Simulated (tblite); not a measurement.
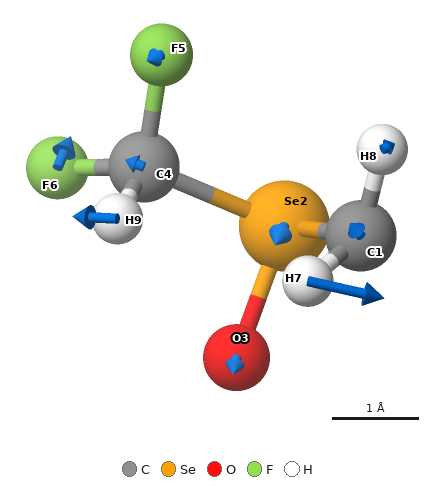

This is a relaxation of C₂H₃F₂OSe (multiplicity 2). The starting structure is drawn; blue arrows show the displacements, at their true length. The two geometries are superimposed by the best rigid fit.

A ball-and-stick model, seen at a tilt.

The calculation used GFN2-xTB geometry optimisation, gas phase in tblite. 

Which element moves most?

Answer. Hydrogen: up to 0.93 Å, against 0.48 Å for fluorine.

What happened in the run?

Answer. H7 moves most after the best rigid fit: 0.93 Å. Largest moves by element: H 0.93 Å, F 0.48 Å, Se 0.39 Å, C 0.26 Å, O 0.26 Å. Among the contacts that change: Se2–C4 1.955 → 2.078 Å, C1–Se2 1.947 → 1.843 Å, C4–F5 1.393 → 1.333 Å, Se2–O3 1.644 → 1.591 Å. Bond angles that change, for instance: C1–Se2–O3 91.4° → 106.5°, O3–Se2–C4 90.6° → 101.5°, H7–C1–H8 109.7° → 117.9°. Among other motions, groups turn about Se2–C4 by about 20°. Over 78 geometry steps the energy falls by 90.5 kJ/mol. The run took 0.27 s on 1 thread of Arm Neoverse V2, on a shared host.
